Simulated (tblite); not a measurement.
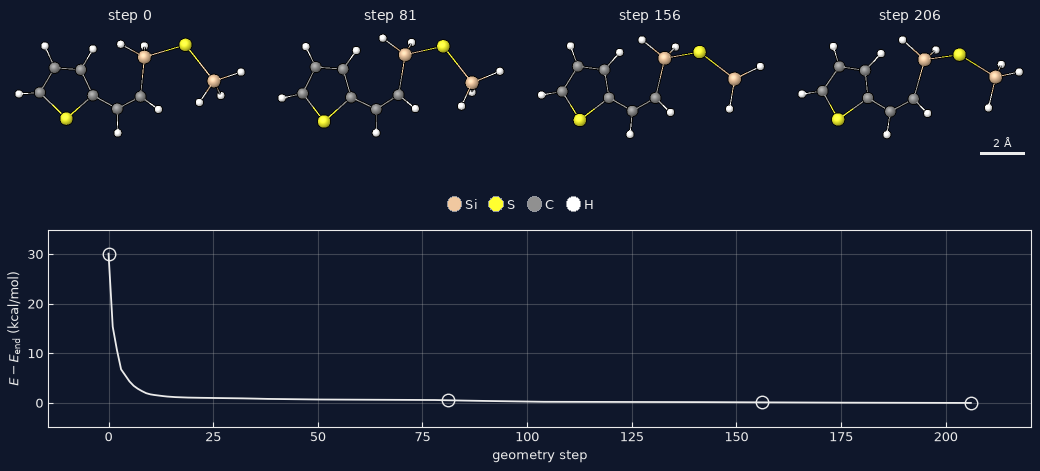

Frames of a relaxation of C6H10S2Si2, marked on the history of the run. The picture is a ball-and-stick view, seen at a tilt.

Computed with GFN2-xTB geometry optimisation, gas phase in tblite. 

### What happens along the run?

Over 206 geometry steps the energy falls by 30.1 kcal/mol. An H atom moves most after the best rigid fit: 1.48 Å. Largest moves by element: H 1.48 Å, S 1.02 Å, C 0.46 Å, Si 0.39 Å. Near-neighbour distances that change, for instance: C–S 1.821 → 1.712 Å, C–H 1.132 → 1.072 Å, C–C 1.355 → 1.406 Å, C–Si 1.823 → 1.872 Å. Among the angles between lasting bonds that change: S–C–H 135.6° → 119.6°, C–C–S 97.7° → 112.0°, C–C–C 144.1° → 132.3°. Among other motions, torsion angles change about S–Si by about 60°. From step 0 to 81: S and H atoms move most (0.47 Å), energy −29.6 kcal/mol. From step 81 to 156: an H atom moves most (0.72 Å), energy −0.44 kcal/mol. From step 156 to 206: an H atom moves most (0.68 Å), energy −0.11 kcal/mol.

Timing: the GFN2-xTB geometry optimisation behind this (20 atoms in its input) took 2.7 s of wall time on one thread of Arm Neoverse V1, with a peak memory of 0.18 GiB. The host was shared with other jobs, which can slow a run.
